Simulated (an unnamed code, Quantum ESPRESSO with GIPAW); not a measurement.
# ³¹P NMR of Li₆P₄O₁₃ glass, atom by atom

The model of phosphate glass has 46 atoms (Li₁₂P₈O₂₆). It was melted and quenched by classical molecular dynamics and then relaxed with PBE. Each point is one P atom, with its shielding from a GIPAW calculation (PBE, Quantum ESPRESSO), turned into a shift against 85 % H₃PO₄ in water by a line through measured crystals, and the mean angle at its bridging oxygens. Qⁿ stands for a tetrahedron with n bridging oxygens.

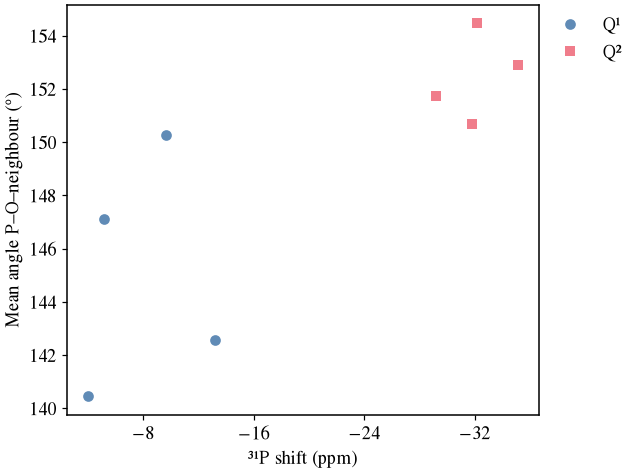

Q¹ averages −8.0 ppm and Q² −32.1 ppm. The two don't overlap on this axis. Within each kind the angle alone explains little of the spread here (correlation −0.18): bond lengths and farther neighbours count as well. The cell is small and was quenched fast, so it shows how the kinds of atom differ, not how many of each a real glass holds.

Measured cost of this study's runs, whether or not they are used above (PBE, Li6P4O13, 46 atoms), on shared hosts:

| program | run | k-mesh | cutoff | hardware | wall time |
| --- | --- | --- | --- | --- | --- |
| unnamed code | cell relaxation | 2×2×2 | 420 eV | 4 threads of Arm Neoverse V1 | 6 min |
| unnamed code | SCF and fields at the nuclei | 2×2×2 | 420 eV | 4 threads of Arm Neoverse V1 | 28 s |

Each time is that of one step. Some steps read the files of earlier runs, which need not all be listed here.

[This study's Quantum ESPRESSO runs used a patched development version (8.0dev).]
